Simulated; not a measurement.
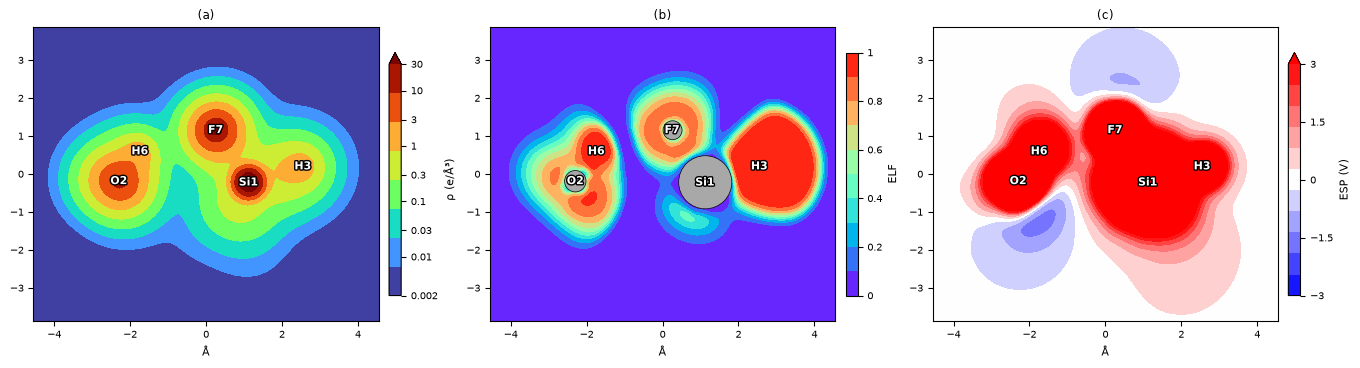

*CH₅FSi···H₂O. (a) total electron density; (b) electron localisation function; (c) molecular electrostatic potential on the plane of atoms H3, Si1 and F7. Grey discs cover the atomic cores in the ELF map.*

The product side of a reaction path; geometry: PBE0-D4/def2-TZVP.

Level of theory: RKS PBE0-D4/def2-TZVPP.

```xyz
11

Si   -0.5633    0.0566   -1.0804
O     1.3427    1.2013    1.5284
H    -1.0009   -0.4257   -2.4152
H    -1.3877    1.2224   -0.6775
C    -0.5702   -1.2854    0.1898
H     1.6238    1.1783    0.6080
F     0.9472    0.6017   -1.2795
H     1.3395    2.1300    1.7688
H     0.0511   -2.1280   -0.1220
H    -1.5894   -1.6526    0.3405
H    -0.1927   -0.8987    1.1390
```

**Read the bonding off the picture.**

The section cuts through Si, O, H and F sites.
F7···H6 (2.09 Å): the density falls to about 0.1 e/Å³ on the way; the ELF dips to about 0.05 between them: by its geometry a hydrogen bond between the two molecules, with no shared pair.
Si–F (1.62 Å): ρ is about 1.1 e/Å³ halfway; the ELF peaks at about 0.85 in the valence shell of F, 0.6 Å from its nucleus, and is about 0.45 at the midpoint.
O–H (0.96 Å): ρ is about 3.8 e/Å³ halfway; the ELF climbs to about 1 towards the hydrogen, as it does in any bond to H; a covalent bond by its length.
Si–H (1.49 Å): ρ is about 0.84 e/Å³ halfway; the ELF climbs to about 1 towards the hydrogen.
The ELF also peaks beside O2 and F7, away from the bonds: lone-pair regions.
Outside the dense part of the complex the potential is most negative (−1.6 V) near O2.

Run time: the PBE0-D4/def2-TZVPP run behind this (11 atoms in its input) took 2 s (wall time) on 4 threads of Arm Neoverse V1. Launch command: `dft run in.yaml --threads 4 --pin off --events-out ev --progress --plain --max-ram 9574MiB`. The host was shared, and the program was a development build.
